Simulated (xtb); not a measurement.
# Run report: Si3NH9, molecular dynamics

Si3NH9, multiplicity 3, computed with GFN1-xTB (xtb 6.7.1).

The geometry was optimised with GFN2-xTB.

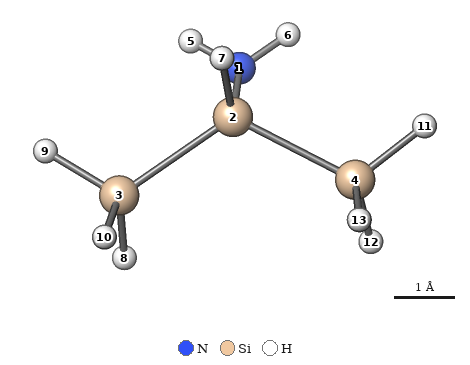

The structure as given in the input (ball-and-stick view, seen at a tilt; atoms are numbered from 1 in the order of the input). Bond lengths as drawn: H–N 1.01 Å, H–Si 1.47 to 1.49 Å, N–Si 1.73 Å and Si–Si 2.31 Å.

### Results in brief

- outcome: finished
- trajectory: 10 frames kept, 288 fs
- electrons treated: 26
- potential energy (first step): −13.502239 hartree
- dispersion energy (first step): −0.005072 hartree
- basis functions (first step): 52
- hardware: 1 thread of Arm Neoverse N1, 98 GiB of memory available, shared host
- wall time: 1.4 s
- peak memory: 0.071 GiB

### Notes

Settings chosen away from the usual ones: method = gfn1-xtb; task = md; x = {"md_temperature": 300, "md_time": 0.3, "time_step": 4, "md_dump": 32, "hydrogen_mass": 4, "shake": 2, "max_iter": 100}; geo = {"prev": 1}; partner = multiplicity 3. So short a trajectory is not equilibrated.

### Input file (coord)
```
$coord angs
    -1.3962900     1.1226900    -0.4346500  N
     0.1707300     0.3798900    -0.4094400  Si
     0.9810000     0.7348400     1.7289900  Si
    -0.1769700    -1.7987100    -1.1068000  Si
    -1.5082700     2.0568100    -0.0735800  H
    -1.9849900     1.0103200    -1.2446100  H
     1.0855300     1.0473100    -1.3795800  H
     0.1861800     0.0758500     2.7691300  H
     1.0559100     2.1464300     2.1263000  H
     2.3433500     0.2092100     1.8607500  H
    -0.8115800    -1.9228200    -2.4250800  H
    -1.0183300    -2.5739000    -0.1910700  H
     1.0943200    -2.5226200    -1.2055700  H
$end
```

### File detailed.inp
```
$md
   temp=300
   time=0.3
   step=4
   dump=32
   hmass=4
   shake=2
$end
```

Run as:
```bash
xtb coord --gfn 1 --md -c 0 --uhf 2 --iterations 100 --input detailed.inp > out.txt 2> xtb.err
```

### What the program printed
```
* xtb version 6.7.1
   ID    Z sym.   atoms
    1    7 N      1
    2   14 Si     2-4
    3    1 H      5-13

           -------------------------------------------------
          |                Calculation Setup                |
           -------------------------------------------------

          program call               : xtb coord --gfn 1 --md -c 0 --uhf 2 --iterations 100 --input detailed.inp
          coordinate file            : coord
          omp threads                :                     1

           -------------------------------------------------
          |                 G F N 1 - x T B                 |
           -------------------------------------------------

      * Hamiltonian:
        H0-scaling (s, p, d)           1.850000    2.250000    2.000000
        zeta-weighting                 0.000000
      * Dispersion:
        s8                             2.400000
        a1                             0.630000
        a2                             5.000000
        s9                             0.000000
      * Repulsion:
        kExp                           1.500000
        rExp                           1.000000
      * Coulomb:
        alpha                          2.000000
        third order                    atomic
        anisotropic                    false
      * Halogen bond correction:
        rad-scale                      1.300000
        damping                        0.440000

          ...................................................
          :                      SETUP                      :
          :.................................................:
          :  # basis functions                  52          :
          :  # atomic orbitals                  49          :
          :  # shells                           29          :
          :  # electrons                        26          :
          :  # halogen bonds                     0          :
          :  max. iterations                   100          :
          :  Hamiltonian                  GFN1-xTB          :
          :  restarted?                      false          :
          :  GBSA solvation                  false          :
          :  PC potential                    false          :
          :  electronic temp.          300.0000000     K    :
          :  accuracy                    1.0000000          :
          :  -> integral cutoff          0.2500000E+02      :
          :  -> integral neglect         0.1000000E-07      :
          :  -> SCF convergence          0.1000000E-05 Eh   :
          :  -> wf. convergence          0.2000000E-04 e    :
          :  Broyden damping             0.4000000          :
          :  net charge                          0          :
          :  unpaired electrons                  2          :
          ...................................................

 iter      E             dE          RMSdq      gap      omega  full diag
   1    -13.4146728 -0.134147E+02  0.564E+00    0.56       0.0  T
   2    -13.5807918 -0.166119E+00  0.428E+00    0.59       1.0  T
   3    -13.6257757 -0.449839E-01  0.272E+00    0.56       1.0  T
   4    -13.5492624  0.765134E-01  0.210E+00    0.59       1.0  T
   5    -13.6272456 -0.779832E-01  0.578E-01    0.57       1.0  T
   6    -13.6292194 -0.197382E-02  0.333E-01    0.57       1.0  T
   7    -13.6298256 -0.606195E-03  0.224E-01    0.57       1.0  T
   8    -13.6300801 -0.254504E-03  0.154E-01    0.57       1.0  T
   9    -13.6302812 -0.201056E-03  0.431E-02    0.58       1.0  T
  10    -13.6302965 -0.153246E-04  0.138E-02    0.58       2.0  T
  11    -13.6302983 -0.174673E-05  0.705E-04    0.58      39.3  T
  12    -13.6302982  0.978382E-07  0.327E-03    0.58       8.5  T
  13    -13.6302983 -0.102382E-06  0.165E-04    0.58     168.4  T
  14    -13.6302983 -0.223684E-09  0.205E-05    0.58    1354.2  T

   *** convergence criteria satisfied after 14 iterations ***

         #    Occupation            Energy/Eh            Energy/eV
      -------------------------------------------------------------
         1        2.0000           -0.7398193             -20.1315
       ...           ...                  ...                  ...
         8        2.0000           -0.4647340             -12.6461
         9        2.0000           -0.4642613             -12.6332
        10        2.0000           -0.4638894             -12.6231
        11        2.0000           -0.4300524             -11.7023
        12        2.0000           -0.4092016             -11.1349
        13        1.0000           -0.3897382             -10.6053
        14        1.0000           -0.2520779              -6.8594 (HOMO)
        15        0.0000           -0.2308281              -6.2812 (LUMO)
        16                         -0.2161864              -5.8827
        17                         -0.1857305              -5.0540
        18                         -0.1666772              -4.5355
        19                         -0.1563636              -4.2549
       ...                                ...                  ...
        49                          1.8351784              49.9377
      -------------------------------------------------------------
                  HL-Gap            0.0212497 Eh            0.5782 eV
             Fermi-level           -0.3204615 Eh           -8.7202 eV

 transition dipole moment (au) for excitation:          13          14
     X       Y       Z
   0.3899   0.8540   0.9568  total (au/Debye):    1.340   3.407
 dE (eV)             :    3.746
 oscillator strength :  0.23319E+00

 SCC (total)                   0 d,  0 h,  0 min,  0.029 sec
 SCC setup                      ...        0 min,  0.000 sec (  0.479%)
 Dispersion                     ...        0 min,  0.000 sec (  0.296%)
 classical contributions        ...        0 min,  0.000 sec (  0.058%)
 integral evaluation            ...        0 min,  0.004 sec ( 15.541%)
 iterations                     ...        0 min,  0.008 sec ( 29.251%)
 molecular gradient             ...        0 min,  0.009 sec ( 30.692%)
 printout                       ...        0 min,  0.007 sec ( 23.596%)

         :::::::::::::::::::::::::::::::::::::::::::::::::::::
         ::                     SUMMARY                     ::
         :::::::::::::::::::::::::::::::::::::::::::::::::::::
         :: total energy             -13.502239257353 Eh    ::
         :: gradient norm              0.025161876888 Eh/a0 ::
         :: HOMO-LUMO gap              0.578234596710 eV    ::
         ::.................................................::
         :: SCC energy               -13.630298265191 Eh    ::
         :: -> electrostatic           0.023351123238 Eh    ::
         :: repulsion energy           0.133130740833 Eh    ::
         :: dispersion energy         -0.005071732994 Eh    ::
         :: halogen bond corr.         0.000000000000 Eh    ::
         :: add. restraining           0.000000000000 Eh    ::
         :: total charge              -0.000000000003 e     ::
         :::::::::::::::::::::::::::::::::::::::::::::::::::::

           -------------------------------------------------
          |                Property Printout                |
           -------------------------------------------------

    * Orbital Energies and Occupations

         #    Occupation            Energy/Eh            Energy/eV
      -------------------------------------------------------------
         1        2.0000           -0.7398193             -20.1315
         2        2.0000           -0.6332651             -17.2320
         3        2.0000           -0.6180209             -16.8172
         4        2.0000           -0.5636359             -15.3373
         5        2.0000           -0.5452609             -14.8373
         6        2.0000           -0.4873622             -13.2618
         7        2.0000           -0.4649156             -12.6510
         8        2.0000           -0.4647340             -12.6461
         9        2.0000           -0.4642613             -12.6332
        10        2.0000           -0.4638894             -12.6231
        11        2.0000           -0.4300524             -11.7023
        12        2.0000           -0.4092016             -11.1349
        13        1.0000           -0.3897382             -10.6053
        14        1.0000           -0.2520779              -6.8594 (HOMO)
        15        0.0000           -0.2308281              -6.2812 (LUMO)
        16                         -0.2161864              -5.8827
        17                         -0.1857305              -5.0540
        18                         -0.1666772              -4.5355
        19                         -0.1563636              -4.2549
        20                         -0.1513209              -4.1177
        21                         -0.1431526              -3.8954
        22                         -0.1205905              -3.2814
        23                         -0.1037667              -2.8236
        24                         -0.0935625              -2.5460
        25                         -0.0581741              -1.5830
       ...                                ...                  ...
        49                          1.8351784              49.9377
      -------------------------------------------------------------
                  HL-Gap            0.0212497 Eh            0.5782 eV
             Fermi-level           -0.3204615 Eh           -8.7202 eV

  Mulliken/CM5 charges         n(s)   n(p)   n(d)
     1     -0.50166 -0.91441   1.442  4.060  0.000
     2      0.22709  0.16249   1.215  1.732  0.826
     3      0.17897 -0.07216   1.300  1.954  0.567
     4      0.17894 -0.07220   1.300  1.954  0.567
     5      0.20783  0.40166   0.792  0.000  0.000
     6      0.20788  0.40178   0.792  0.000  0.000
     7     -0.07862  0.00557   1.079  0.000  0.000
     8     -0.06566  0.01924   1.066  0.000  0.000
     9     -0.07370  0.01052   1.074  0.000  0.000
    10     -0.07086  0.01385   1.071  0.000  0.000
    11     -0.07374  0.01049   1.074  0.000  0.000
    12     -0.06567  0.01927   1.066  0.000  0.000
    13     -0.07079  0.01390   1.071  0.000  0.000

Wiberg/Mayer (AO) data.
largest (>0.10) Wiberg bond orders for each atom

 ---------------------------------------------------------------------------
     #   Z sym  total        # sym  WBO       # sym  WBO       # sym  WBO
 ---------------------------------------------------------------------------
     1   7      3.187 --     2      1.274     6      0.904     5      0.904
     2  14      4.438 --     1      1.274     4      0.997     3      0.997
                             7      0.876
     3  14      4.095 --     2      0.997     8      0.908     9      0.905
                            10      0.901     4      0.241
     4  14      4.095 --     2      0.997    12      0.908    11      0.905
                            13      0.901     3      0.241
     5   1      0.968 --     1      0.904
     6   1      0.968 --     1      0.904
     7   1      0.989 --     2      0.876
     8   1      0.989 --     3      0.908
     9   1      0.987 --     3      0.905
    10   1      0.988 --     3      0.901
    11   1      0.987 --     4      0.905
    12   1      0.989 --     4      0.908
    13   1      0.988 --     4      0.901
 ---------------------------------------------------------------------------

Topologies differ in total number of bonds
Writing topology from bond orders to xtbtopo.mol

 dipole moment from electron density (au)
     X       Y       Z
  -0.4944   0.8084  -0.5204  total (Debye):    2.748

           -------------------------------------------------
          | TOTAL ENERGY              -13.502239257353 Eh   |
          | GRADIENT NORM               0.025161876888 Eh/α |
          | HOMO-LUMO GAP               0.578234596710 eV   |
           -------------------------------------------------
           -------------------------------------------------
          |               Molecular Dynamics                |
           -------------------------------------------------
 trajectories on xtb.trj or xtb.trj.<n>

 MD time /ps        :    0.30
 dt /fs             :    4.00
 SCC accuracy       :    2.00
 temperature /K     :  300.00
 max steps          :    75
 block length (av.) :  1250
 dumpstep(trj) /fs  :   32.00     8
 dumpstep(coords)/fs: 1000.00   250
 H atoms mass (amu) :     4
 # deg. of freedom  :    27
 SHAKE on. # bonds  :          12  all: T
 Berendsen THERMOSTAT on
         time (ps)    <Epot>      Ekin   <T>   T     Etot
      0    0.00      0.00000   0.0395    0.    0.   -13.46278
 average properties
 Epot               :  -13.325513751796549
 Epot (accurate SCC):  -13.504014127236553
 Ekin               :   2.3210263893007017E-002
 Etot               :  -13.302303487903544
 T                  :   542.90581961201895
 normal exit of md()

------------------------------------------------------------------------
------------------------------------------------------------------------
 total:
 *  cpu-time:     0 d,  0 h,  0 min,  1.355 sec
 * ratio c/w:     0.996 speedup
 SCF:
 *  cpu-time:     0 d,  0 h,  0 min,  0.029 sec
 * ratio c/w:     0.991 speedup
 MD:
 *  cpu-time:     0 d,  0 h,  0 min,  1.316 sec
 * ratio c/w:     0.998 speedup
```

### Standard error
```
normal termination of xtb
```

### Trajectory as extended XYZ (Å, eV, eV/Å), 10 frames, from step=0 to step=9
```
13
Properties=species:S:1:pos:R:3 step=0 time_fs=0.0 energy=-367.41465
N    -1.3963    1.1227   -0.4346
Si    0.1707    0.3799   -0.4094
Si    0.9810    0.7348    1.7290
Si   -0.1770   -1.7987   -1.1068
H    -1.5083    2.0568   -0.0736
H    -1.9850    1.0103   -1.2446
H     1.0855    1.0473   -1.3796
H     0.1862    0.0759    2.7691
H     1.0559    2.1464    2.1263
H     2.3434    0.2092    1.8607
H    -0.8116   -1.9228   -2.4251
H    -1.0183   -2.5739   -0.1911
H     1.0943   -2.5226   -1.2056
13
Properties=species:S:1:pos:R:3 step=1 time_fs=32.0 energy=-367.58832
N    -1.3725    1.1137   -0.5624
Si    0.1487    0.3148   -0.3269
Si    1.0828    0.8553    1.7203
Si   -0.2332   -1.7895   -1.2097
H    -1.6641    2.0296   -0.2598
H    -2.1632    0.4920   -0.6224
H     1.0890    1.2650   -0.9876
H    -0.1495    0.3570    2.3377
H     1.3575    2.0076    2.5880
H     2.3639    0.1805    1.9502
H    -0.6555   -2.3302   -2.5079
H    -1.1911   -2.5427   -0.3957
H     1.0354   -2.5243   -1.1826
13
Properties=species:S:1:pos:R:3 step=2 time_fs=64.0 energy=-367.33125
N    -1.3263    0.9606   -0.4203
Si    0.2316    0.2123   -0.2758
Si    1.0179    1.0733    1.7232
Si   -0.2460   -1.7656   -1.3772
H    -1.5615    1.8935   -0.7200
H    -2.1592    0.5249   -0.0575
H     1.1369    1.1231   -1.0337
H    -0.0343    0.4005    2.4901
H     1.5361    1.8076    2.8844
H     1.8391   -0.1245    1.5222
H    -0.6850   -2.3622   -2.6451
H    -1.1553   -2.2451   -0.3329
H     0.9077   -2.5271   -0.8883
13
Properties=species:S:1:pos:R:3 step=3 time_fs=96.0 energy=-367.43416
N    -1.2737    1.0208   -0.2523
Si    0.2691    0.2316   -0.3224
Si    0.8975    0.9727    1.7779
Si   -0.1778   -1.8158   -1.3032
H    -1.5048    1.6187   -1.0298
H    -2.1294    0.7986    0.2310
H     0.9854    1.1170   -1.2850
H    -0.1183    0.6277    2.7764
H     1.6637    2.0387    2.4358
H     2.1861    0.2776    1.7010
H    -0.6028   -2.0565   -2.6879
H    -1.4746   -2.2574   -0.7829
H     0.7378   -2.9611   -1.3034
13
Properties=species:S:1:pos:R:3 step=4 time_fs=128.0 energy=-367.28280
N    -1.2721    0.9869   -0.3554
Si    0.2443    0.1503   -0.2641
Si    1.0237    0.9856    1.7484
Si   -0.2683   -1.8196   -1.3643
H    -1.6512    1.6872   -0.9730
H    -1.7673    1.0719    0.5180
H     0.9862    0.8982   -1.3195
H     0.0967    0.3333    2.6774
H     0.7807    2.3900    2.1015
H     2.1944    0.2056    2.1616
H    -0.2756   -1.4948   -2.7962
H    -1.4248   -2.4121   -0.6870
H     0.7223   -2.8509   -1.0402
13
Properties=species:S:1:pos:R:3 step=5 time_fs=160.0 energy=-367.29412
N    -1.1595    1.0405   -0.1817
Si    0.3066    0.1169   -0.2562
Si    0.9911    1.0191    1.7620
Si   -0.3908   -1.7487   -1.4337
H    -1.5877    1.4519   -0.9958
H    -1.8440    1.1358    0.5515
H     1.1254    0.2962   -1.4894
H     0.0974    0.1733    2.5581
H     0.7861    2.2840    2.4789
H     2.3278    1.0426    2.3639
H    -0.3289   -2.1774   -2.8367
H    -1.5238   -2.6366   -1.1593
H     0.8660   -2.4268   -1.1012
13
Properties=species:S:1:pos:R:3 step=6 time_fs=192.0 energy=-367.51901
N    -1.0434    1.0122   -0.2928
Si    0.3478   -0.0129   -0.1459
Si    0.9176    1.0741    1.8159
Si   -0.4007   -1.6983   -1.5434
H    -1.5981    1.2967   -1.0846
H    -1.5717    1.1271    0.5575
H     0.9513    0.4699   -1.4211
H     0.4548    0.1582    2.8623
H     0.3469    2.3518    2.2610
H     2.3624    0.8798    1.9714
H    -0.5472   -2.1037   -2.9470
H    -1.4057   -2.3818   -0.7246
H     0.8163   -2.3844   -1.0983
13
Properties=species:S:1:pos:R:3 step=7 time_fs=224.0 energy=-367.57034
N    -1.1747    0.8814   -0.3800
Si    0.3164    0.0251   -0.1535
Si    0.8805    0.9724    1.8812
Si   -0.3113   -1.7210   -1.5357
H    -1.5504    1.1628   -1.2717
H    -1.6209    1.3874    0.3685
H     1.4181    0.6638   -0.9294
H     0.6992    0.4030    3.2194
H     0.5795    2.3947    2.0873
H     2.3180    1.2588    1.8474
H    -1.0555   -1.8990   -2.7889
H    -1.3405   -2.1067   -0.5665
H     0.6741   -2.7870   -1.7422
13
Properties=species:S:1:pos:R:3 step=8 time_fs=256.0 energy=-367.63905
N    -1.1273    0.8503   -0.5359
Si    0.3488    0.0487   -0.1041
Si    0.9155    0.9989    1.9285
Si   -0.3649   -1.6454   -1.5091
H    -1.5018    0.9138   -1.4693
H    -1.8911    1.1496    0.0491
H     1.5122    0.5297   -0.9032
H     0.7157    0.4196    3.2598
H     0.4075    2.3394    2.2466
H     2.3499    1.0166    1.6255
H    -1.3494   -1.6259   -2.5983
H    -1.0386   -2.3985   -0.4477
H     0.6541   -2.6398   -1.8594
13
Properties=species:S:1:pos:R:3 step=9 time_fs=288.0 energy=-367.60220
N    -1.0549    0.7319   -0.7100
Si    0.3943    0.0424   -0.0524
Si    0.9094    1.0989    1.9411
Si   -0.4893   -1.6195   -1.3980
H    -1.2659    1.0114   -1.6549
H    -1.9202    0.7746   -0.1955
H     1.2261    0.5022   -1.2014
H     0.6969    0.0203    2.9103
H     0.6652    2.3902    2.5959
H     2.3737    1.0259    1.9339
H    -1.3405   -1.6986   -2.5918
H    -0.9867   -2.6603   -0.4943
H     0.7538   -2.0860   -2.0202
```

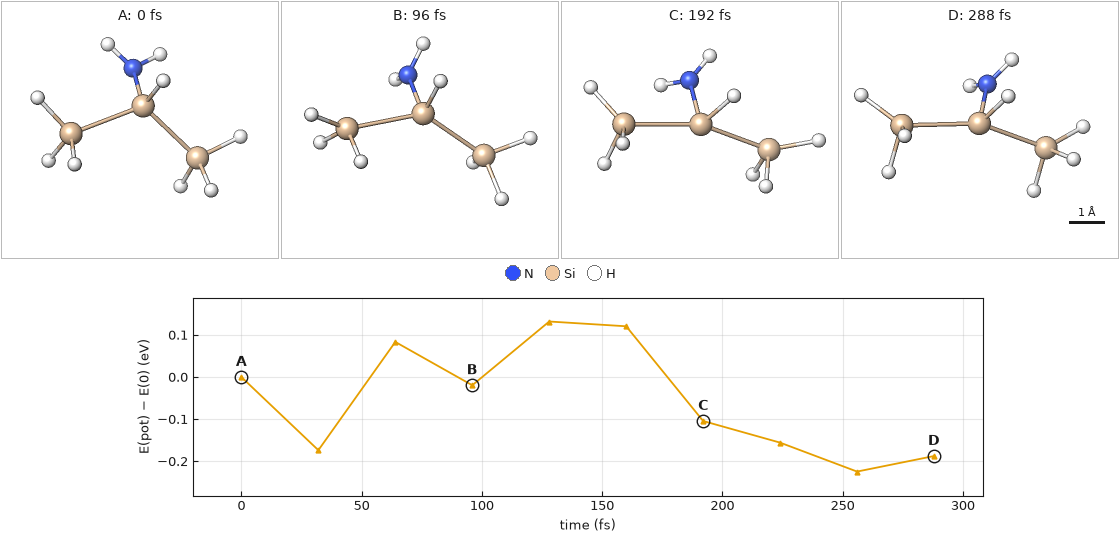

Frames of the molecular dynamics (ball-and-stick, seen at a tilt) above the curves, on which the letters mark them. The trajectory kept here has 10 frames over 288 fs. The potential energy ends 0.188 eV below its first value. After an unweighted best fit of the last frame on the first, the root-mean-square displacement is 0.82 Å, and H5 has moved furthest (1.87 Å).
